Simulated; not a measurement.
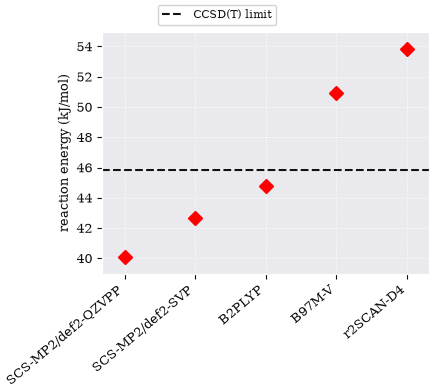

Electronic reaction energy of C₂H₇BO₂ (BC(O)OC) + HCl (Cl) → C₂H₅ClO₂ (COC(O)Cl) + BH₃ (B) (SMILES in brackets) at several levels (functionals in def2-TZVPP unless a basis is named), isolated molecules at PBE0-D4 triple-zeta geometries, minima by their frequencies, no zero-point or thermal terms. The line is frozen-core CCSD(T) at the basis limit (MP2 extrapolated from triple and quadruple zeta, plus CCSD(T) less MP2 in a smaller set). B2PLYP holds a correlation term that converges slowly with the basis, so part of the distance to the limit is basis error. No dispersion term is added to B2PLYP. The distance of SCS-MP2/def2-QZVPP and SCS-MP2/def2-SVP to the limit includes basis error.

Question: What do zero-point energy and temperature add?

Answer: Zero-point change −2.9 kJ/mol; at 298.15 K and 1 bar the CCSD(T) limit plus thermal terms gives an enthalpy of reaction of 44.1 and a free energy of 41.1 kJ/mol (harmonic PBE0-D4 modes, ideal gas).

Question: Which level comes closest to the line (CCSD(T) limit), and which misses most?

Answer: Closest B2PLYP (44.8 kJ/mol), against 45.8 kJ/mol; farthest r2SCAN-D4 (53.8 kJ/mol).

Caveats: one conformer of each flexible molecule.
